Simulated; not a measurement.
# LiH (001) on SrIrO3(001): work function and capacitance

Aim: how a film of LiH (001) changes the work function of SrIrO3(001), and how thick it looks to a field.

Program: an electronic-structure code. Level of theory: plane-wave DFT, LDA, built-in PAW, in the first sound run; inputs show where later runs differ. Results are calculated unless marked as measured.

### 1. The starting structure

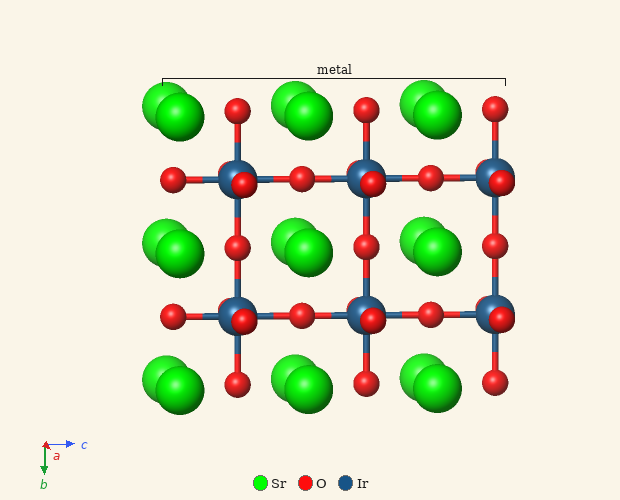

The cell as given, from the side, with the c axis across the page (strontium green, oxygen red, iridium blue). 1×2×1 cells are drawn. Some periodic images of atoms are drawn too.

The cell holds 15 atoms: 3 Sr, 9 O and 3 Ir. Its edges and angles: a = 4.080 Å, b = 4.080 Å, c = 27.622 Å, α = 90.0°, β = 90.0°, γ = 90.0°. Vacuum lies along c.

### 2. The bare metal

The metal alone, strained to the film's lattice, gives the work function from which the change is counted. The dipole correction removes the false field that a one-sided slab makes across the periodic vacuum, so each face gets a flat vacuum level of its own.

File input.yaml:

```yaml
crystal:
  lattice:
    - [4.0800000039, 0.0, 0.0]
    - [0.0, 4.0800000039, 0.0]
    - [0.0, 0.0, 27.6224718662]
  atoms:
    - { symbol: Sr, position: [0.0, 0.0, 0.3258216732] }
    - { symbol: O, position: [0.5, 0.5, 0.3258216732] }
    - { symbol: Ir, position: [0.5, 0.5, 0.3954930039] }
    - { symbol: O, position: [0.0, 0.5, 0.3954930039] }
    - { symbol: O, position: [0.5, 0.0, 0.3954930039] }
    - { symbol: Sr, position: [0.0, 0.0, 0.4651643346] }
    - { symbol: O, position: [0.5, 0.5, 0.4651643346] }
    - { symbol: Ir, position: [0.5, 0.5, 0.5348356654] }
    - { symbol: O, position: [0.0, 0.5, 0.5348356654] }
    - { symbol: O, position: [0.5, 0.0, 0.5348356654] }
    - { symbol: Sr, position: [0.0, 0.0, 0.6045069961] }
    - { symbol: O, position: [0.5, 0.5, 0.6045069961] }
    - { symbol: Ir, position: [0.5, 0.5, 0.6741783268] }
    - { symbol: O, position: [0.0, 0.5, 0.6741783268] }
    - { symbol: O, position: [0.5, 0.0, 0.6741783268] }
kpoints:
  mp_grid: { grid: [8, 8, 1] }
hamiltonian:
  xc: lda
scf:
  occupations: { method: fermi_dirac, width: 0.1 }
  convergence: { dr2_threshold: 1.0e-09 }
efield:
  axis: 3
  dipole_correction: true
  ramp_position: 0.97
  ramp_width: 0.06
relax:
  f_tol: 0.005
  max_steps: 90
  constraints: [{ sites: [0, 1, 2, 3, 4] }]
output:
  write_potential: true
  write_density: true
  volumetric_format: npy
```

Started as:

```
dft run input.yaml --threads 4 --pin off --max-ram 12288MiB --backend cpu --events-out ev --progress --plain --runs-dir out
```

Numbers of over 12 decimals in the logs are rounded to 6 here.

Log:

```text
Engine: dft, aarch64-unknown-linux-gnu
Pseudopotentials: kind: paw
Pseudopotential: Sr, paw, valence charge 10, recommended cutoff 420 eV (normal), Sr.paw
Pseudopotential: O, paw, valence charge 6, recommended cutoff 420 eV (normal), O.paw
Pseudopotential: Ir, paw, valence charge 17, recommended cutoff 420 eV (normal), Ir.paw
Functional definition: SPW92
  exchange = slater_x
  correlation = pw_c
Crystal: 15 atoms, lattice volume = 459.815 Å³
Basis set: ecut = 420 eV, 8989 PW (Γ)
Bands: 83, of which v1, the nominal top of the filled ones, is band 68 counted from 1 (67 counted from 0)
Symmetry: 8 space group operations
Space group: P4mm (ITA 99), of the structure as read, at distance tolerance 7.7e-5 Å
k-points: 15 of 64
Non-local potential: Sr, projectors of the file, l = 0: 3, l = 1: 2, l = 2: 2
Non-local potential: O, projectors of the file, l = 0: 2, l = 1: 2, l = 2: 1
Non-local potential: Ir, projectors of the file, l = 0: 3, l = 1: 2, l = 2: 2, l = 3: 1
PAW form: soft (Blöchl's): semilocal exchange-correlation on the pseudo side does not see the compensation charge
PAW frozen core: Sr, regenerated for the run's functional, and the local potential with it (the file was generated under x = pbe(κ = 0.804, μ = 0.219515), c = pbe(β = 0.066725))
PAW frozen core: O, regenerated for the run's functional, and the local potential with it (the file was generated under x = pbe(κ = 0.804, μ = 0.219515), c = pbe(β = 0.066725))
PAW frozen core: Ir, regenerated for the run's functional, and the local potential with it (the file was generated under x = pbe(κ = 0.804, μ = 0.219515), c = pbe(β = 0.066725))
PAW one-centre angular grid: Sr, 110 points (default); XC on 64 Gauss nodes
PAW one-centre angular grid: O, 110 points (default); XC on 64 Gauss nodes
PAW one-centre angular grid: Ir, 590 points (default); XC on 64 Gauss nodes
Initial density: superposition of atomic densities (neutral atoms: chi_scale 0, normalization atom), corrected by the library's trained network
Initial wavefunctions: pseudopotential atomic-orbital guess
Functional: x = slater, c = lda
SCF iter   1: F=—  HF=-50318.136596 eV  |F-HF|=—  |Δ(HF+E_count)|=         —  Δρ=1.63e-2  dr2=6.06e0  ethr=1.77e-3  p=-0.291 e·Å  D=-1.15e-1 V/Å  ΔV_dip=3.17 eV  dr2_dipole=1.64e0  V_vac-E_F(+/−)=5.25/2.08 eV  ⟨swp⟩=10.0  Hψ=6790  notcnv=0  defer=36
efield: sawtooth ramp at fractional position 0.9700 (set: `efield.ramp_position`, or a place that a band, a saddle search or an elastic batch's reference lends), width 0.0600; the density the first Hamiltonian is built on has a dipole p = -0.291 e·Å; the dipole correction subtracts the counter field D = -1.15e-1 V/Å, which shifts the + side's vacuum level by +3.17 eV against the − side's; the planar-averaged density in the ramp window peaks in size at 1.7e-5 e/Å³
preconditioner: auto → LDOS  [metal: Δε(μ)=0.007 eV  Ē_g=11.643 eV  σ=0.100 eV  W_gap=0.02  n_scr=90 (ndim 8)  ℏωp=17.7 eV  f_vac=0.544  D(μ)=16.36/eV (n_scr^D=134)  β→1.0]
SCF iter   2: F=—  HF=-50317.942032 eV  |F-HF|=—  |Δ(HF+E_count)|=   1.95e-1  Δρ=6.04e-3  dr2=3.96e-1  ethr=1.77e-3  p=-0.335 e·Å  D=-1.32e-1 V/Å  ΔV_dip=3.64 eV  dr2_dipole=1.37e-1  V_vac-E_F(+/−)=5.54/1.91 eV  ⟨swp⟩=2.5  Hψ=1832  notcnv=0  defer=64
SCF iter   3: F=—  HF=-50317.936932 eV  |F-HF|=—  |Δ(HF+E_count)|=   5.10e-3  Δρ=4.78e-3  dr2=1.53e-1  ethr=2.93e-4  p=-0.343 e·Å  D=-1.35e-1 V/Å  ΔV_dip=3.72 eV  dr2_dipole=2.04e-3  V_vac-E_F(+/−)=5.54/1.82 eV  ⟨swp⟩=2.5  Hψ=1741  notcnv=0  defer=66
SCF iter   4: F=—  HF=-50317.925164 eV  |F-HF|=—  |Δ(HF+E_count)|=   1.18e-2  Δρ=2.47e-3  dr2=4.59e-2  ethr=1.13e-4  p=-0.350 e·Å  D=-1.38e-1 V/Å  ΔV_dip=3.80 eV  dr2_dipole=8.50e-3  V_vac-E_F(+/−)=5.59/1.79 eV  ⟨swp⟩=1.9  Hψ=1216  notcnv=0  defer=66
SCF iter   5: F=—  HF=-50317.921384 eV  |F-HF|=—  |Δ(HF+E_count)|=   3.78e-3  Δρ=1.41e-3  dr2=1.53e-2  ethr=3.40e-5  p=-0.350 e·Å  D=-1.38e-1 V/Å  ΔV_dip=3.80 eV  dr2_dipole=2.56e-6  V_vac-E_F(+/−)=5.58/1.77 eV  ⟨swp⟩=1.9  Hψ=1273  notcnv=0  defer=66
SCF iter   6: F=—  HF=-50317.919564 eV  |F-HF|=—  |Δ(HF+E_count)|=   1.82e-3  Δρ=7.10e-4  dr2=3.08e-3  ethr=1.13e-5  p=-0.350 e·Å  D=-1.38e-1 V/Å  ΔV_dip=3.81 eV  dr2_dipole=3.35e-6  V_vac-E_F(+/−)=5.58/1.77 eV  ⟨swp⟩=2.0  Hψ=1810  notcnv=0  defer=64
SCF iter   7: F=—  HF=-50317.919260 eV  |F-HF|=—  |Δ(HF+E_count)|=   3.04e-4  Δρ=2.96e-4  dr2=8.65e-4  ethr=2.28e-6  p=-0.348 e·Å  D=-1.37e-1 V/Å  ΔV_dip=3.78 eV  dr2_dipole=1.04e-4  V_vac-E_F(+/−)=5.57/1.78 eV  ⟨swp⟩=2.1  Hψ=1705  notcnv=0  defer=64
SCF iter   8: F=—  HF=-50317.919224 eV  |F-HF|=—  |Δ(HF+E_count)|=   3.63e-5  Δρ=1.57e-4  dr2=1.96e-4  ethr=6.41e-7  p=-0.346 e·Å  D=-1.36e-1 V/Å  ΔV_dip=3.76 eV  dr2_dipole=1.65e-5  V_vac-E_F(+/−)=5.56/1.81 eV  ⟨swp⟩=1.7  Hψ=1271  notcnv=0  defer=65
SCF iter   9: F=—  HF=-50317.919229 eV  |F-HF|=—  |Δ(HF+E_count)|=   5.16e-6  Δρ=7.59e-5  dr2=3.41e-5  ethr=1.45e-7  p=-0.345 e·Å  D=-1.36e-1 V/Å  ΔV_dip=3.75 eV  dr2_dipole=8.28e-9  V_vac-E_F(+/−)=5.56/1.81 eV  ⟨swp⟩=2.1  Hψ=1660  notcnv=0  defer=59
SCF iter  10: F=—  HF=-50317.919236 eV  |F-HF|=—  |Δ(HF+E_count)|=   7.31e-6  Δρ=3.97e-5  dr2=1.22e-5  ethr=2.53e-8  p=-0.345 e·Å  D=-1.36e-1 V/Å  ΔV_dip=3.75 eV  dr2_dipole=4.54e-8  V_vac-E_F(+/−)=5.56/1.81 eV  ⟨swp⟩=2.0  Hψ=1801  notcnv=0  defer=59
SCF iter  11: F=—  HF=-50317.919226 eV  |F-HF|=—  |Δ(HF+E_count)|=   9.62e-6  Δρ=1.86e-5  dr2=3.14e-6  ethr=9.02e-9  p=-0.345 e·Å  D=-1.36e-1 V/Å  ΔV_dip=3.75 eV  dr2_dipole=4.27e-7  V_vac-E_F(+/−)=5.56/1.81 eV  ⟨swp⟩=2.0  Hψ=1311  notcnv=0  defer=59
SCF iter  12: F=—  HF=-50317.920036 eV  |F-HF|=—  |Δ(HF+E_count)|=   8.09e-4  Δρ=8.27e-6  dr2=5.80e-7  ethr=2.33e-9  p=-0.345 e·Å  D=-1.36e-1 V/Å  ΔV_dip=3.75 eV  dr2_dipole=7.46e-8  V_vac-E_F(+/−)=5.56/1.81 eV  ⟨swp⟩=2.0  Hψ=1599  notcnv=0  defer=59
SCF iter  13: F=—  HF=-50317.920036 eV  |F-HF|=—  |Δ(HF+E_count)|=   2.80e-8  Δρ=2.59e-6  dr2=7.77e-8  ethr=4.30e-10  p=-0.345 e·Å  D=-1.36e-1 V/Å  ΔV_dip=3.75 eV  dr2_dipole=1.83e-9  V_vac-E_F(+/−)=5.56/1.81 eV  ⟨swp⟩=2.2  Hψ=1688  notcnv=0  defer=59
SCF iter  14: F=—  HF=-50317.920036 eV  |F-HF|=—  |Δ(HF+E_count)|=   4.95e-8  Δρ=1.47e-6  dr2=1.60e-8  ethr=5.76e-11  p=-0.345 e·Å  D=-1.36e-1 V/Å  ΔV_dip=3.75 eV  dr2_dipole=4.27e-10  V_vac-E_F(+/−)=5.56/1.81 eV  ⟨swp⟩=1.9  Hψ=1433  notcnv=0  defer=59
SCF iter  15: F=—  HF=-50317.920036 eV  |F-HF|=—  |Δ(HF+E_count)|=   4.52e-9  Δρ=9.00e-7  dr2=6.75e-9  ethr=1.18e-11  p=-0.345 e·Å  D=-1.36e-1 V/Å  ΔV_dip=3.75 eV  dr2_dipole=1.67e-10  V_vac-E_F(+/−)=5.56/1.81 eV  ⟨swp⟩=1.7  Hψ=1298  notcnv=0  defer=59
[...]
relax step   7: F+E_penalty+E_count = -50318.06048182 eV  Δ(F+E_penalty+E_count) = -1.245e-4 eV  max|allowed force component| = 1.635e-2 eV/Å  Δτ_max = 0.0058 Å  (12 SCF iters, accepted)
[...]
relax step   8: F+E_penalty+E_count = -50318.06050424 eV  Δ(F+E_penalty+E_count) = -2.242e-5 eV  max|allowed force component| = 7.661e-3 eV/Å  Δτ_max = 0.0042 Å  (10 SCF iters, accepted)
SCF iter   1: F=—  HF=-50318.059713 eV  |F-HF|=—  |Δ(HF+E_count)|=         —  Δρ=5.42e-5  dr2=1.40e-4  ethr=5.33e-7  p=-0.329 e·Å  D=-1.29e-1 V/Å  ΔV_dip=3.57 eV  dr2_dipole=5.18e-5  V_vac-E_F(+/−)=5.35/1.78 eV  ⟨swp⟩=1.0  Hψ=1560  notcnv=0  defer=57
efield: sawtooth ramp at fractional position 0.9700 (set: `efield.ramp_position`, or a place that a band, a saddle search or an elastic batch's reference lends), width 0.0600; the density the first Hamiltonian is built on has a dipole p = -0.329 e·Å; the dipole correction subtracts the counter field D = -1.29e-1 V/Å, which shifts the + side's vacuum level by +3.57 eV against the − side's; the planar-averaged density in the ramp window peaks in size at 4.4e-6 e/Å³
SCF iter   2: F=—  HF=-50318.059710 eV  |F-HF|=—  |Δ(HF+E_count)|=   3.07e-6  Δρ=1.66e-5  dr2=2.39e-6  ethr=1.03e-7  p=-0.329 e·Å  D=-1.29e-1 V/Å  ΔV_dip=3.57 eV  dr2_dipole=5.15e-7  V_vac-E_F(+/−)=5.35/1.78 eV  ⟨swp⟩=1.1  Hψ=1441  notcnv=0  defer=57
SCF iter   3: F=—  HF=-50318.060506 eV  |F-HF|=—  |Δ(HF+E_count)|=   7.96e-4  Δρ=1.11e-5  dr2=1.96e-6  ethr=1.77e-9  p=-0.329 e·Å  D=-1.29e-1 V/Å  ΔV_dip=3.57 eV  dr2_dipole=2.42e-7  V_vac-E_F(+/−)=5.35/1.78 eV  ⟨swp⟩=2.0  Hψ=1986  notcnv=0  defer=57
SCF iter   4: F=—  HF=-50318.060506 eV  |F-HF|=—  |Δ(HF+E_count)|=   7.18e-9  Δρ=7.01e-6  dr2=2.89e-7  ethr=1.45e-9  p=-0.329 e·Å  D=-1.29e-1 V/Å  ΔV_dip=3.57 eV  dr2_dipole=5.04e-9  V_vac-E_F(+/−)=5.35/1.78 eV  ⟨swp⟩=2.0  Hψ=1338  notcnv=0  defer=57
SCF iter   5: F=—  HF=-50318.060506 eV  |F-HF|=—  |Δ(HF+E_count)|=   5.00e-8  Δρ=4.68e-6  dr2=1.45e-7  ethr=2.14e-10  p=-0.329 e·Å  D=-1.29e-1 V/Å  ΔV_dip=3.57 eV  dr2_dipole=2.01e-10  V_vac-E_F(+/−)=5.35/1.78 eV  ⟨swp⟩=1.2  Hψ=1190  notcnv=0  defer=57
SCF iter   6: F=—  HF=-50318.060506 eV  |F-HF|=—  |Δ(HF+E_count)|=   1.61e-8  Δρ=1.77e-6  dr2=2.26e-8  ethr=1.07e-10  p=-0.329 e·Å  D=-1.29e-1 V/Å  ΔV_dip=3.57 eV  dr2_dipole=1.39e-9  V_vac-E_F(+/−)=5.35/1.78 eV  ⟨swp⟩=2.0  Hψ=1671  notcnv=0  defer=57
SCF iter   7: F=—  HF=-50318.060506 eV  |F-HF|=—  |Δ(HF+E_count)|=   4.48e-8  Δρ=6.64e-7  dr2=2.82e-9  ethr=1.67e-11  p=-0.329 e·Å  D=-1.29e-1 V/Å  ΔV_dip=3.57 eV  dr2_dipole=1.67e-11  V_vac-E_F(+/−)=5.35/1.78 eV  ⟨swp⟩=2.0  Hψ=1719  notcnv=0  defer=57
SCF iter   8: F=-50318.060506 eV  HF=-50318.060506 eV  |F-HF|=1.82e-10  |Δ(HF+E_count)|=   3.15e-9  Δρ=3.61e-7  dr2=9.37e-10  ethr=1.00e-12  p=-0.329 e·Å  D=-1.29e-1 V/Å  ΔV_dip=3.57 eV  dr2_dipole=1.00e-11  V_vac-E_F(+/−)=5.35/1.78 eV  ⟨swp⟩=8.9  Hψ=8137  notcnv=0
SCF 9 converged in 8 iterations: F = -50318.060506 eV  dr2 = 9.37e-10
relax step   9: F+E_penalty+E_count = -50318.06050562 eV  Δ(F+E_penalty+E_count) = -1.388e-6 eV  max|allowed force component| = 1.068e-3 eV/Å  Δτ_max = 0.0004 Å  (8 SCF iters, accepted)
NSCF: frozen V_eff on 15 k-points
the band table was solved once a step of the walk had ended and its energy, with any forces and stress, was formed, with the checks that follow a solve (7152 applications of the Hamiltonian). They found nothing against the state; the energy, forces and stress were not computed again (output.eigenvalues in the input reference)
WARN: The output density's exchange-correlation potential varies sharply where the density is thin. Do not read a vacuum level from v_tot or v_xc, or from such a field of the output density. On a cell that repeats whose density bears no net charge and no dipole along the vacuum's axis use v_es (v_loc + v_h of the components); under efield.dipole_correction with no amplitude use v_es + v_field, which holds any externa [...]
SCF converged after 8 iterations
Free energy (F): -50318.060506 eV
Harris-Foulkes:  -50318.060506 eV  (|F-HF|=1.82e-10)
Internal energy: -50317.559202 eV  (E = F + TS)
E sigma→0 (E₀):  -50317.809854 eV
Entropy (-TS):   -0.501303 eV (-33.420 meV/atom)
Fermi energy:    3.048176 eV
Dipole field:    D = -0.129339 V/Å  (p = -0.328663 e·Å, saw-weighted, corrected)
Work function:   Φ+ = 5.3543 eV   Φ− = 1.7816 eV
Levels:          The Fermi level and band energies are counted from a zero that moves with the ramp; work functions are not
--- Per-component energies (eV) ---
  E_band       = -2172.478220
  E_kinetic    = 4153.904698
  E_local      = -169744.535913  (includes V_loc(G=0)·N_el)
  E_nonlocal   = 1308.089871
  E_hartree    = 82742.858971
  E_xc         = -1954.732267
  E_vxc        = -2208.858924  (∫ρ·V_xc dr)
  E_paw        = -35971.859773  (= ΣΔE_a)
  E_vpaw       = -1171.036370  (= ΣTr[D̂ρ^β])
  E_aug_tail   = 0.022445  (compensation charges beyond the density's cutoff)
  E_efield     = 0.021255  (sawtooth field / dipole correction)
  E_vefield    = 4.217751  (∫n·V_field dr)
  E_ewald      = 69145.682005
  E_core_change = 2.989506  (= ΣΔE_core)
  E_smearing   = -0.501303  (= −TS)
  E_closure    = -0.000000  (closes the sum)
  Σ components = -50318.060506   (vs F -50318.060506, Δ=0.00e0)
--- Forces (eV/Å), atoms counted from 1 ---
  atom   1  Sr     0.00000000    -0.00000000     2.22527949
  atom   2  O     -0.00000000     0.00000000    -1.07838211
  atom   3  Ir    -0.00000000     0.00000000    -0.14439083
  atom   4  O     -0.00000000     0.00000000    -0.50101975
  atom   5  O     -0.00000000     0.00000000    -0.50101975
  atom   6  Sr    -0.00000000     0.00000000    -0.00000782
  atom   7  O      0.00000000    -0.00000000     0.00001238
  atom   8  Ir    -0.00000000    -0.00000000    -0.00106755
  atom   9  O     -0.00000000     0.00000000     0.00004070
  atom  10  O      0.00000000     0.00000000     0.00004070
  atom  11  Sr     0.00000000     0.00000000     0.00004265
  atom  12  O      0.00000000    -0.00000000     0.00098299
  atom  13  Ir     0.00000000    -0.00000000     0.00000792
  atom  14  O     -0.00000000    -0.00000000    -0.00010825
  atom  15  O      0.00000000    -0.00000000    -0.00010825
  max |Σ_I F_I| component: 3.03e-4 eV/Å
--- Band table (eV; the first three rows and the last of 15) ---
  k-point 0: bands = [... 64 lower, 0.7763, 2.0529, 2.0529, 2.4191, 2.4477, 2.6491, 2.7577, 3.0339, ... 11 higher]
  k-point 1: bands = [... 64 lower, 1.2181, 2.0006, 2.0436, 2.6440, 2.9013, 2.9744, 3.0260, 3.0748, ... 11 higher]
  k-point 2: bands = [... 64 lower, 2.0267, 2.0776, 2.2303, 2.6835, 2.9900, 3.0091, 3.2736, 3.4153, ... 11 higher]
  k-point 14: bands = [... 64 lower, 3.2064, 3.3962, 3.4204, 3.5577, 3.5577, 3.6687, 6.1453, 6.1453, ... 11 higher]
--- Relaxed structure (9 steps of the walk, 9 accepted, 0 SCFs on fresh bases) ---
  F+E_penalty+E_count = -50318.06050562 eV   max|allowed force component| = 1.068e-3 eV/Å
  atoms:
    - { symbol: Sr, position: [0.0, 0.0, 0.3258216732] }
    - { symbol: O, position: [0.500000, 0.500000, 0.3258216732] }
    - { symbol: Ir, position: [0.500000, 0.500000, 0.395493] }
    - { symbol: O, position: [0.0, 0.500000, 0.395493] }
    - { symbol: O, position: [0.500000, 0.0, 0.395493] }
    - { symbol: Sr, position: [2.34204383268959e-18, 0, 0.466945] }
    - { symbol: O, position: [0.500000, 0.500000, 0.464372] }
    - { symbol: Ir, position: [0.500000, 0.500000, 0.532549] }
    - { symbol: O, position: [-8.244877104166544e-18, 0.500000, 0.528568] }
    - { symbol: O, position: [0.500000, 0, 0.528568] }
    - { symbol: Sr, position: [9.101203752157516e-18, 0, 0.611426] }
    - { symbol: O, position: [0.500000, 0.500000, 0.600593] }
    - { symbol: Ir, position: [0.500000, 0.500000, 0.670939] }
    - { symbol: O, position: [-8.719112086980007e-18, 0.500000, 0.667550] }
    - { symbol: O, position: [0.500000, 0, 0.667550] }
```

The job ended after 2.8 min (4 threads of Arm Neoverse V1, shared host; peak memory 1.2 GiB).

This run has no spin polarisation although its electron count is odd.

The steps of the relaxation:

| step | energy less that of the first step (eV) | largest force component (eV/Å) |
| --- | --- | --- |
| 1 | 0.0000 | 0.5961 |
| 2 | -0.0930 | 0.2236 |
| 3 | -0.1138 | 0.3312 |
| 4 | -0.1303 | 0.1443 |
| 5 | -0.1382 | 0.0844 |
| 6 | -0.1403 | 0.0275 |
| 7 | -0.1404 | 0.0163 |
| 8 | -0.1405 | 0.0077 |
| 9 | -0.1405 | 0.0011 |

The run keeps the 8 symmetry operations that it works with, so distortions that break them were not tested.

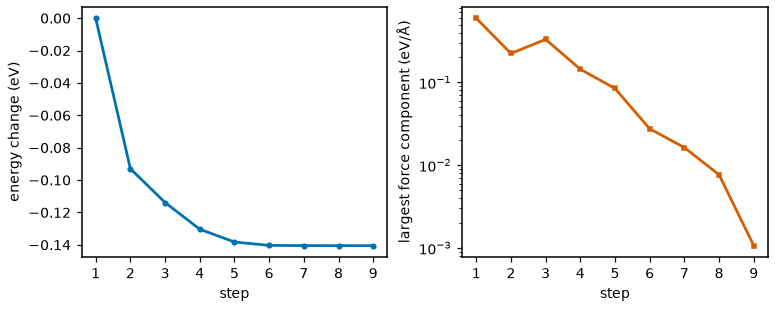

Energy and largest force along the relaxation.

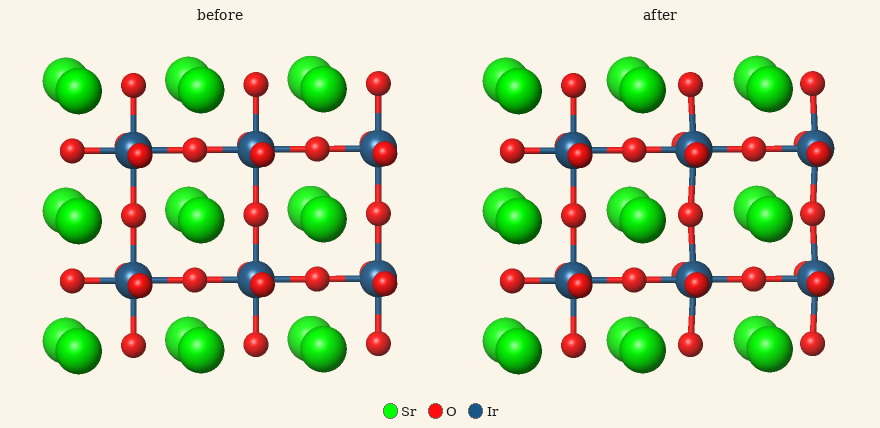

The structure before and after the relaxation, drawn at the same scale.

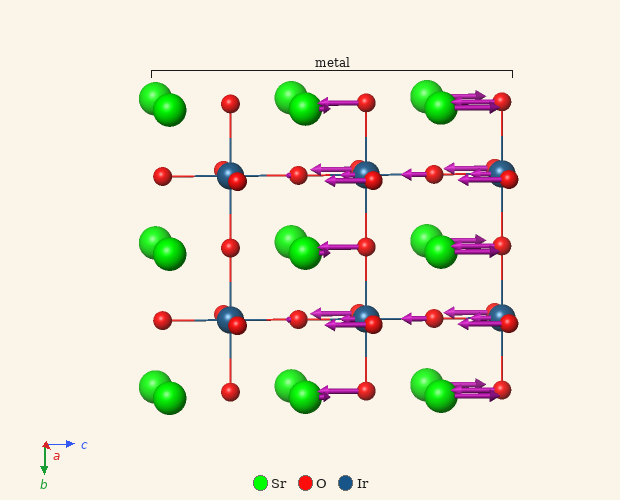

Displacements in the relaxation, exaggerated; the longest in the cell stands for 0.19 Å. 1×2×1 cells are drawn. Some periodic images of atoms are drawn too.

The atoms that moved most (Å):

| atom | dx | dy | dz | length |
| --- | --- | --- | --- | --- |
| Sr11 | 0.000 | 0.000 | 0.191 | 0.191 |
| O14 | 0.000 | 0.000 | -0.183 | 0.183 |
| O15 | 0.000 | 0.000 | -0.183 | 0.183 |
| O9 | 0.000 | 0.000 | -0.173 | 0.173 |
| O10 | 0.000 | 0.000 | -0.173 | 0.173 |
| O12 | 0.000 | 0.000 | -0.108 | 0.108 |
| Ir13 | 0.000 | 0.000 | -0.089 | 0.089 |
| Ir8 | 0.000 | 0.000 | -0.063 | 0.063 |

Numbers from this step:

```
energy at zero smearing        : -50317.8099 eV
work function, upper face      : 5.354 eV
work function, lower face      : 1.782 eV
dipole along the normal        : -0.3287 e·Å
step between the vacuum levels : 3.573 eV
```

Running mean over 3.849 and then 2.04 Å of the planar mean; the ramp of the sawtooth is left out. Electron's electrostatic potential energy less the Fermi level against z:

| z (Å) | electron's electrostatic potential energy less the Fermi level (eV) |
| --- | --- |
| 4 | 1.77 |
| 6 | 1.28 |
| 8 | -3.23 |
| 10 | -7.52 |
| 12 | -7.93 |
| 14 | -7.65 |
| 16 | -7.61 |
| 18 | -6.28 |
| 20 | 0.656 |
| 22 | 5.23 |
| 24 | 5.35 |

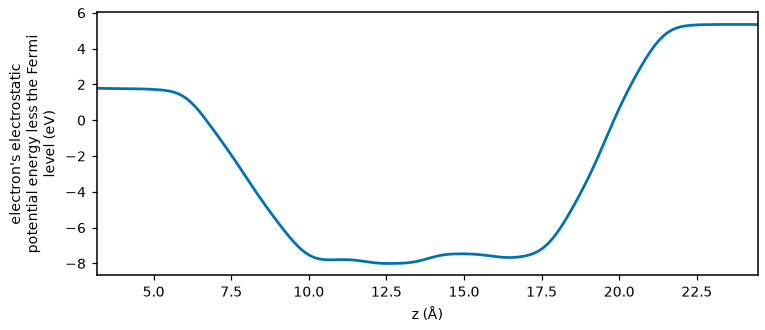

Electron's electrostatic potential energy less the Fermi level against z.

The relaxation took 9 steps and lowered the energy by 0.14 eV; the largest force on the free atoms ends at 0.0011 eV/Å.

The work function of the upper face is 5.35 eV.

(Continued in part 2 of 8.)

[Logs are printed without paths, hosts, clocks, repeated set-up lines and the standing remarks that a program may print on its own settings, such as how far it seeks lower states.]

[Hosts, paths, dates, database ids (printed as entryN), source tags and the programs' standing remarks are cut or masked in the printed files.]

[Maps of the electrostatic potential energy from the program leave out the sawtooth potential of an applied field or a dipole correction, so their vacuum need not be flat; planar profiles and work functions include it.]
